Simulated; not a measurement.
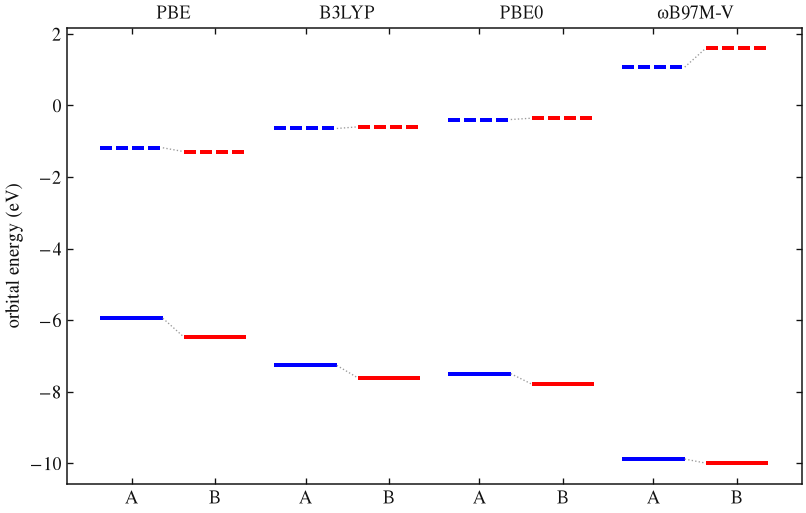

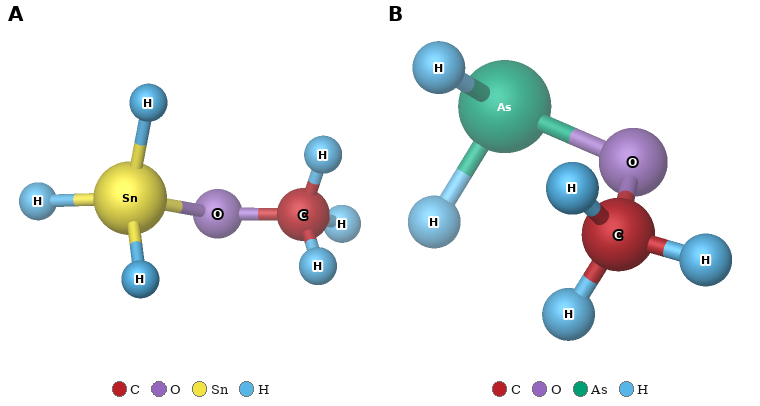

One change: A, CH₆OSn (SMILES C[O][SnH3]), becomes B, CH₅AsO (SMILES CO[AsH2]). SnH₃ on O is replaced by AsH₂. HOMO (solid) and LUMO (dashed) computed in def2-TZVPP at PBE0-D4/def2-TZVP geometries, both minima by their frequencies, gas phase. Empty levels above zero depend strongly on the basis.

What does the change do to HOMO and LUMO?

Answer. PBE: the HOMO falls by 0.52 eV, the LUMO falls by 0.11 eV, and the separation goes from 4.76 to 5.18 eV. B3LYP: the HOMO falls by 0.35 eV, the LUMO rises by 0.05 eV, and the separation goes from 6.62 to 7.01 eV. PBE0: the HOMO falls by 0.29 eV, the LUMO rises by 0.04 eV, and the separation goes from 7.10 to 7.43 eV. ωB97M-V: the HOMO falls by 0.11 eV, the LUMO rises by 0.52 eV, and the separation goes from 10.95 to 11.59 eV.

Do the functionals agree on the effect?

Answer. Not on every direction; the HOMO shift lies between −0.52 and −0.11 eV and the LUMO shift between −0.11 and 0.52 eV, while the separations themselves differ by up to 6.4 eV between functionals.

Note: core potentials past krypton; spin-orbit coupling is left out, and with Sn it can shift these values.
